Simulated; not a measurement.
# CH₃Ga (triplet): trial inputs and their diagnosis at a displaced geometry (v2)

2 inputs are run for CH₃Ga (triplet) as typed; the log has to tell whether the result can be used and what must change.

Method: the settings change from run to run; program: unnamed code, Gaussian basis.

20 further runs of the same task are left out: 2 for a known fault of the program, 7 that didn't finish, 11 set aside as unsound or not needed. Runs told in other sessions of the task aren't counted.

### 1 The system

The geometry is a PBE0/def2-TZVP stationary point (not a proven minimum) with its atoms shifted at random (size 0.100 Å). No spin-orbit coupling is included. The filled d shell of Ga may be among the frozen orbitals whatever the setting's name suggests.

5 atoms, charge 0, spin multiplicity 3.

Atoms are counted from 1 here; the program's logs count them from 0.

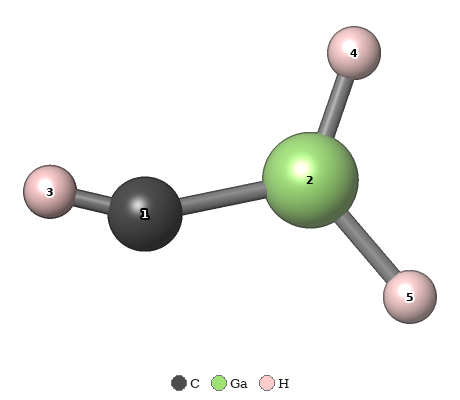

The structure; carbon dark grey, gallium green, hydrogen pink; atoms are numbered from 1 in the order of the file.

As a file:

```xyz
5

C     0.13803   -0.09341    1.61456
Ga   -0.02685    0.01303   -0.28496
H     0.04977    0.30574    2.61704
H     0.13288    1.33622   -0.95807
H     0.02982   -1.43048   -1.18669
```

### 2 Input 1

in.yaml reads:

```yaml
crystal:
  periodic: [false, false, false]
  atoms:
    - {symbol: C, position_ang: [0.138026, -0.093407, 1.614560]}
    - {symbol: Ga, position_ang: [-0.026848, 0.013033, -0.284957]}
    - {symbol: H, position_ang: [0.049772, 0.305744, 2.617044]}
    - {symbol: H, position_ang: [0.132881, 1.336224, -0.958069]}
    - {symbol: H, position_ang: [0.029822, -1.430481, -1.186689]}
basis:
  gaussian: {orbitals: STO-3G}
magnetization: {spin_polarized: false, initial_magnetization: 2}
correlation: {method: sc_nevpt2, electrons: valence, active_space: {window: {electrons: 4, orbitals: 4}, places: [1, 2]}}
```

Command:

```sh
$ dft run in.yaml --threads 1 --pin off --events-out ev --progress --plain --max-ram 2393MiB
```

What it wrote:

```text
Error: invalid value for `correlation.active_space`: name one of window, places and ras
```

It took 0.03 s on 1 thread of Intel Xeon 6975P-C, shared host.

Diagnosis: The run was refused. The active space is defined twice. Fix: keep one definition.

### 3 Input 2

in.yaml reads:

```yaml
crystal:
  periodic: [false, false, false]
  atoms:
    - {symbol: C, position_ang: [0.138026, -0.093407, 1.614560]}
    - {symbol: Ga, position_ang: [-0.026848, 0.013033, -0.284957]}
    - {symbol: H, position_ang: [0.049772, 0.305744, 2.617044]}
    - {symbol: H, position_ang: [0.132881, 1.336224, -0.958069]}
    - {symbol: H, position_ang: [0.029822, -1.430481, -1.186689]}
basis:
  gaussian: {orbitals: cc-pVDZ}
correlation: {method: fic_mrcisd_q, electrons: outside_noble_gas, active_space: {window: {electrons: 4, orbitals: 4}}}
scf: {lower_state_search: off}
magnetization: {spin_polarized: true, initial_magnetization: 2}
```

Same command.

What it wrote:

```text
Error: invalid value for `correlation.active_space`: it starts from restricted Hartree–Fock orbitals; set hamiltonian.xc: hf without magnetization.spin_polarized
```

Run time: 0.03 s. Hardware: 1 thread of Intel Xeon 6975P-C, shared host.

Diagnosis: The run was refused. An active space is asked on unrestricted orbitals. Cure: drop spin_polarized: true.

### 4 Summary

```
input                  level    ended                                              cause    time
    1     NEVPT2(4,4)/STO-3G  refused                  the active space is defined twice  0.03 s
    2  MRCISD+Q(4,4)/cc-pVDZ  refused  an active space is asked on unrestricted orbitals  0.03 s
```

2 refused.
